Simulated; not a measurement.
Geometry relaxation, with input and output: CH$_{9}$NSi (part 2 of 2)

Continued. System: CH$_{9}$NSi. Method: RKS B3LYP-D4/6-31G*. The input holds or restrains some coordinates. It belongs to a series of runs on one base structure; here: pulled along the bonds that form and break, towards end B.

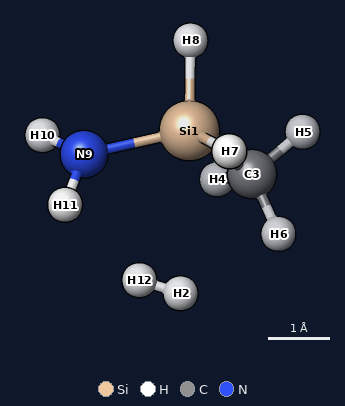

The geometry at step 15 of the log (ball-and-stick view, seen at a tilt; atoms are numbered from 1 in the order of the input).

## Trajectory as extended XYZ, continued
```
12
Properties=species:S:1:pos:R:3:forces:R:3 step=6 energy=-10550.54882
Si   -0.4065    0.0648   -0.3760   -0.6345  -0.0355  -0.4977
H     0.1617    0.0260    2.2488    1.0259   0.1366   0.4368
C     1.5750   -0.0352   -0.4588   -0.4513  -0.0267   0.2791
H     1.9799   -1.0464   -0.5979   -0.2172   0.0008   0.2506
H     1.6762    0.4702   -1.4389   -0.0845  -0.1048   0.1428
H     2.2414    0.5155    0.2168   -0.2944  -0.0019   0.1668
H    -0.5027    1.4656   -0.8988   -0.0175  -0.1845  -0.3397
H    -0.6764   -1.2524   -1.0622   -0.0256   0.5393  -0.5041
N    -1.9696    0.0315    0.5043    0.8828  -0.0026  -0.0628
H    -2.5515   -0.7933    0.4291    0.1966  -0.1362   0.1910
H    -2.2849    0.6456    1.2523    0.1539  -0.0377  -0.2840
H    -0.5503   -0.0917    2.2619   -0.5342  -0.1468   0.2213
12
Properties=species:S:1:pos:R:3:forces:R:3 step=7 energy=-10550.91652
Si   -0.4243    0.0804   -0.4384   -0.8505  -0.1101  -0.1098
H     0.2144    0.0275    2.1653    0.7150   0.0887   0.4046
C     1.5261   -0.0399   -0.4086   -0.4006  -0.0263   0.1424
H     1.9189   -1.0609   -0.4977   -0.1676   0.0271   0.2181
H     1.6782    0.4371   -1.3961    0.0348  -0.1116   0.1478
H     2.1519    0.5217    0.2944   -0.2603   0.0021   0.1226
H    -0.5259    1.4546   -1.0011   -0.0868  -0.0259  -0.2774
H    -0.6995   -1.1569   -1.2362   -0.0608   0.3572  -0.3759
N    -1.9185   -0.0044    0.5477    1.0179   0.1558  -0.4281
H    -2.4940   -0.8314    0.4939    0.0576  -0.1283   0.1342
H    -2.2430    0.6582    1.2477    0.1775  -0.1461  -0.2509
H    -0.4919   -0.0861    2.3096   -0.1763  -0.0827   0.2724
12
Properties=species:S:1:pos:R:3:forces:R:3 step=9 energy=-10551.36769
Si   -0.4767    0.1348   -0.5619   -1.1229  -0.0876  -0.0859
H     0.3536   -0.0128    1.9928    1.3057   0.1280   0.2514
C     1.3983   -0.0482   -0.2992    0.0372   0.0102  -0.1598
H     1.7533   -1.0763   -0.1662   -0.1353  -0.0007   0.1205
H     1.7499    0.2757   -1.2986    0.0294  -0.0773   0.2095
H     1.8991    0.5924    0.4334   -0.1340   0.0387   0.0236
H    -0.5988    1.4930   -1.1569   -0.0302   0.0288  -0.0314
H    -0.7754   -0.9545   -1.5424    0.0015   0.1532  -0.0367
N    -1.8896    0.0000    0.5213    0.4345  -0.5172  -0.5875
H    -2.2771   -0.9312    0.7098    0.2766   0.5051  -0.0848
H    -2.1160    0.6406    1.2744    0.1608  -0.0044  -0.1476
H    -0.3283   -0.1135    2.1741   -0.8233  -0.1769   0.5288
12
Properties=species:S:1:pos:R:3:forces:R:3 step=10 energy=-10551.44346
Si   -0.4994    0.1671   -0.6065   -0.9977  -0.3405  -0.0092
H     0.3922    0.0006    1.9218    1.4020   0.1732   0.1870
C     1.3609   -0.0584   -0.2794   -0.1318   0.0154  -0.0099
H     1.6514   -1.0800    0.0057   -0.0580   0.1819   0.0214
H     1.7936    0.1488   -1.2719    0.0555  -0.0665   0.0975
H     1.8022    0.6599    0.4225   -0.0154  -0.0998  -0.0455
H    -0.6156    1.5494   -1.1490   -0.0731   0.0066   0.0452
H    -0.8042   -0.8564   -1.6537    0.0132   0.1266  -0.0061
N    -1.8632   -0.0476    0.5245    0.5740   0.0901  -0.8641
H    -2.1996   -0.9796    0.7507    0.1233   0.1727  -0.0422
H    -2.0550    0.6091    1.2706    0.0321  -0.0430  -0.0395
H    -0.2710   -0.1129    2.1453   -0.9241  -0.2167   0.6655
12
Properties=species:S:1:pos:R:3:forces:R:3 step=11 energy=-10551.46995
Si   -0.5072    0.1633   -0.6401   -1.0845   0.2458   0.2709
H     0.3915    0.1250    1.8890    1.4364   0.3038   0.1236
C     1.3293   -0.0915   -0.2760    0.1300  -0.1081  -0.1345
H     1.5704   -1.0808    0.1291    0.0066   0.0141   0.0129
H     1.8162   -0.0154   -1.2616    0.0074  -0.0217   0.0851
H     1.7842    0.6711    0.3669   -0.0829  -0.0487  -0.0253
H    -0.6340    1.6072   -1.0098   -0.0183  -0.1154  -0.0497
H    -0.8232   -0.7206   -1.7989   -0.0006   0.0186   0.0461
N    -1.8363   -0.1092    0.5164    0.4891  -0.0298  -1.0490
H    -2.1156   -1.0542    0.7493   -0.0036   0.0144   0.0285
H    -2.0328    0.5324    1.2730    0.0577  -0.0047  -0.0664
H    -0.2502   -0.0273    2.1434   -0.9372  -0.2683   0.7580
12
Properties=species:S:1:pos:R:3:forces:R:3 step=13 energy=-10551.51575
Si   -0.5022    0.2052   -0.6315   -1.1328  -0.2054   0.0413
H     0.3464    0.4480    1.9065    1.1110   0.4937   0.1963
C     1.3212   -0.1716   -0.2972    0.2070  -0.1330  -0.1380
H     1.4870   -1.1698    0.1351   -0.0558   0.1229  -0.0551
H     1.8400   -0.1489   -1.2737   -0.1289  -0.0025   0.2169
H     1.8125    0.5620    0.3499   -0.0039  -0.0185  -0.0076
H    -0.6401    1.6784   -0.8689    0.0351  -0.1674   0.0696
H    -0.8434   -0.5368   -1.8907    0.0418   0.0858   0.1593
N    -1.8129   -0.2182    0.5060    0.5232   0.0695  -0.9720
H    -2.0280   -1.1913    0.6963    0.0096   0.0980  -0.0320
H    -2.0197    0.3679    1.3035   -0.0053  -0.0402  -0.0666
H    -0.2686    0.1751    2.1451   -0.6008  -0.3030   0.5880
12
Properties=species:S:1:pos:R:3:forces:R:3 step=14 energy=-10551.54588
Si   -0.5047    0.2027   -0.5981   -0.9668  -0.1948   0.0095
H     0.3836    0.6407    1.9010    1.0209   0.6288   0.2845
C     1.3190   -0.2067   -0.2870    0.0612  -0.0618  -0.0472
H     1.4640   -1.2208    0.1046   -0.0041   0.0089   0.0037
H     1.8235   -0.1593   -1.2625   -0.0187  -0.0213   0.0290
H     1.8327    0.4921    0.3818   -0.0502  -0.0445  -0.0395
H    -0.6151    1.6887   -0.7469   -0.0244  -0.1675   0.0324
H    -0.8453   -0.4773   -1.8899    0.0403   0.0972   0.1120
N    -1.8319   -0.2742    0.4953    0.6136   0.0760  -0.7229
H    -2.0498   -1.2558    0.6374    0.0167   0.1324  -0.0397
H    -2.0559    0.2746    1.3157    0.0036  -0.0611  -0.0707
H    -0.2280    0.2952    2.0293   -0.6922  -0.3921   0.4487
12
Properties=species:S:1:pos:R:3:forces:R:3 step=15 energy=-10551.56617
Si   -0.4935    0.2171   -0.5806   -0.9504  -0.4824   0.1521
H     0.3362    0.8343    1.8884    1.1494   0.8351   0.2279
C     1.3189   -0.2568   -0.2978    0.0497  -0.0365  -0.0257
H     1.4292   -1.2777    0.0885   -0.0234   0.0167  -0.0098
H     1.8288   -0.2201   -1.2707   -0.0203  -0.0058   0.0411
H     1.8500    0.4179    0.3819   -0.0254  -0.0424  -0.0334
H    -0.6024    1.6960   -0.6420   -0.0014   0.0538   0.0376
H    -0.8616   -0.3624   -1.9061    0.0235   0.0201   0.0195
N    -1.7945   -0.3376    0.5075    0.6313   0.1799  -0.7788
H    -2.0363   -1.3195    0.5657    0.0071   0.0482  -0.0268
H    -2.0281    0.1549    1.3582   -0.0269  -0.0411  -0.0397
H    -0.2543    0.4538    1.9876   -0.8132  -0.5456   0.4362
12
Properties=species:S:1:pos:R:3:forces:R:3 step=17 energy=-10551.57922
Si   -0.4883    0.2227   -0.5802   -0.9335  -0.5154   0.3314
H     0.3065    0.9277    1.8757    1.1528   0.9344   0.1699
C     1.3171   -0.2789   -0.3049    0.0067  -0.0173  -0.0350
H     1.4057   -1.3045    0.0739   -0.0175   0.0150  -0.0100
H     1.8323   -0.2422   -1.2736    0.0071  -0.0035   0.0181
H     1.8518    0.3816    0.3845   -0.0056  -0.0356  -0.0128
H    -0.5937    1.7034   -0.5960    0.0041   0.0403   0.0073
H    -0.8653   -0.3202   -1.9180   -0.0023   0.0173   0.0167
N    -1.7603   -0.3675    0.5233    0.5953   0.1292  -0.8514
H    -2.0300   -1.3441    0.5309    0.0107   0.0894  -0.0208
H    -2.0233    0.1040    1.3768    0.0003  -0.0245  -0.0689
H    -0.2601    0.5180    1.9881   -0.8180  -0.6294   0.4555
12
Properties=species:S:1:pos:R:3:forces:R:3 step=18 energy=-10551.59541
Si   -0.4815    0.2257   -0.5746   -0.9328  -0.5315   0.3615
H     0.2576    1.0119    1.8701    0.7841   0.8368   0.2117
C     1.3202   -0.2918   -0.3127   -0.0074  -0.0045  -0.0194
H     1.3950   -1.3211    0.0580   -0.0093   0.0013  -0.0130
H     1.8400   -0.2510   -1.2783    0.0000  -0.0039   0.0066
H     1.8580    0.3556    0.3856    0.0047  -0.0203   0.0105
H    -0.5856    1.7067   -0.5771    0.0084   0.0350   0.0119
H    -0.8720   -0.2993   -1.9138   -0.0072   0.0041  -0.0153
N    -1.7345   -0.3842    0.5384    0.6005   0.1013  -0.8630
H    -2.0317   -1.3523    0.5135    0.0066   0.1056  -0.0256
H    -2.0285    0.0848    1.3820    0.0058  -0.0038  -0.0594
H    -0.2447    0.5151    1.9894   -0.4533  -0.5203   0.3934
12
Properties=species:S:1:pos:R:3:forces:R:3 step=19 energy=-10551.61840
Si   -0.4682    0.2162   -0.5534   -0.9270  -0.5552   0.4100
H     0.2258    1.1571    1.8518    0.9233   1.1070   0.0658
C     1.3288   -0.3242   -0.3290   -0.0012  -0.0169   0.0273
H     1.3848   -1.3807   -0.0335    0.0023   0.0572  -0.0531
H     1.8591   -0.2139   -1.2846   -0.0099  -0.0161   0.0471
H     1.8640    0.2608    0.4266   -0.0262  -0.0376  -0.0287
H    -0.5705    1.7001   -0.5108   -0.0031  -0.0318  -0.0179
H    -0.8885   -0.2654   -1.9022    0.0136   0.0169  -0.0129
N    -1.6563   -0.4562    0.5936    0.4715   0.0107  -0.6357
H    -2.0634   -1.3799    0.4653    0.1144   0.3223  -0.0380
H    -2.0829    0.0446    1.3642    0.1051  -0.0353  -0.2391
H    -0.2405    0.6414    1.9927   -0.6627  -0.8213   0.4752
12
Properties=species:S:1:pos:R:3:forces:R:3 step=20 energy=-10551.66048
Si   -0.4545    0.1905   -0.5356   -0.6335  -0.3912   0.4117
H     0.1314    1.3187    1.8271    0.3925   0.6975   0.0631
C     1.3405   -0.3570   -0.3549    0.1628  -0.1160   0.0658
H     1.3855   -1.4466   -0.1630    0.0172   0.3471  -0.0954
H     1.8818   -0.1518   -1.2965   -0.0848  -0.0650   0.2659
H     1.8660    0.1518    0.4720   -0.1616  -0.1603  -0.2559
H    -0.5628    1.6793   -0.4609   -0.0112  -0.1329  -0.0759
H    -0.9063   -0.2587   -1.8887   -0.0301   0.0345   0.0287
N    -1.5211   -0.5487    0.6984   -0.7891   0.0946  -0.0716
H    -2.1128   -1.3393    0.4145    0.5370   0.2717  -0.1375
H    -2.1375    0.0289    1.2974    0.7848  -0.1393  -0.5944
H    -0.2178    0.7328    2.0708   -0.1839  -0.4408   0.3956
12
Properties=species:S:1:pos:R:3:forces:R:3 step=22 energy=-10551.67992
Si   -0.4583    0.1657   -0.5219   -0.5437  -0.5035   0.2977
H     0.0717    1.3447    1.8176    0.6638   1.3764  -0.2404
C     1.3338   -0.3704   -0.3581    0.0653   0.0070   0.0067
H     1.4060   -1.4621   -0.2925   -0.0141  -0.0071  -0.0094
H     1.9018   -0.0522   -1.2413    0.0055   0.0011   0.0077
H     1.8193    0.0482    0.5292   -0.0250  -0.0074  -0.0068
H    -0.5673    1.6497   -0.4912   -0.0251  -0.0104   0.0056
H    -0.9342   -0.2876   -1.8653   -0.0283  -0.0074   0.0213
N    -1.5008   -0.5609    0.7491    0.3878   0.2321  -0.8079
H    -2.0854   -1.3250    0.4199    0.0054   0.0410   0.0376
H    -2.0809    0.0976    1.2579   -0.0524  -0.0364  -0.0119
H    -0.2135    0.7524    2.0772   -0.4392  -1.0854   0.6999
12
Properties=species:S:1:pos:R:3:forces:R:3 step=23 energy=-10551.68751
Si   -0.4572    0.1628   -0.5240   -0.5503  -0.4667   0.2671
H     0.0868    1.3462    1.8084    0.6934   1.3185  -0.2534
C     1.3351   -0.3735   -0.3608    0.0086  -0.0132   0.0111
H     1.4045   -1.4676   -0.3462    0.0081   0.0030  -0.0057
H     1.9189   -0.0129   -1.2165    0.0047  -0.0012   0.0000
H     1.7989    0.0028    0.5556   -0.0003  -0.0036   0.0015
H    -0.5736    1.6454   -0.4995   -0.0070   0.0065   0.0031
H    -0.9456   -0.3013   -1.8581   -0.0016   0.0001  -0.0157
N    -1.4950   -0.5480    0.7530    0.3148   0.1689  -0.7139
H    -2.0613   -1.3328    0.4440    0.0114  -0.0091   0.0016
H    -2.0990    0.1065    1.2382   -0.0166   0.0106  -0.0002
H    -0.2201    0.7724    2.0866   -0.4653  -1.0138   0.7043
```

The run was set up as follows.

## Input
```yaml
crystal:
  periodic: [false, false, false]
  atoms:
    - { symbol: Si, position_ang: [0.0, 0.0, 0.0] }
    - { symbol: H, position_ang: [0.0, 0.0, 1.81] }
    - { symbol: C, position_ang: [1.7634, 0.0, -0.6227] }
    - { symbol: H, position_ang: [2.1111, -1.0463, -0.7509] }
    - { symbol: H, position_ang: [1.8119, 0.5276, -1.5981] }
    - { symbol: H, position_ang: [2.4154, 0.5187, 0.1108] }
    - { symbol: H, position_ang: [-0.6877, 1.1914, -0.4862] }
    - { symbol: H, position_ang: [-0.6877, -1.1914, -0.4862] }
    - { symbol: "N", position_ang: [-2.0118, 0.0, 0.6685] }
    - { symbol: H, position_ang: [-2.7319, -0.6071, 0.1822] }
    - { symbol: H, position_ang: [-2.2977, 0.6071, 1.489] }
    - { symbol: H, position_ang: [-0.9927, 0.0, 1.7642] }
basis:
  gaussian: { orbitals: "6-31G*" }
hamiltonian:
  xc: b3lyp
  dispersion: d4
relax:
  f_tol: 0.15
  max_steps: 25
  restrain:
    - { distance: [0, 8], at: 1.82, k: 30.0 }
    - { distance: [11, 1], at: 0.66, k: 30.0 }
    - { distance: [0, 1], at: 2.66, k: 30.0 }
    - { distance: [11, 8], at: 2.26, k: 30.0 }
```

Launch command:
```bash
dft run input.yaml --threads 1 --pin off --max-ram 2048MiB --backend cpu --events-out ev --progress --plain --runs-dir out
```

## Results in brief

| quantity | value |
| --- | --- |
| outcome | converged under the restraints of the input |
| total energy | −10551.6877 eV |
| mean-field energy | −10551.3750 eV |
| largest force (length of the vector) at the end, held atoms and coordinates included | 1.511 eV/Å |
| hardware | 1 thread of Arm Neoverse V1, 24 GiB of memory available, shared host |
| wall time | 73 s |
| peak memory | 0.14 GiB |
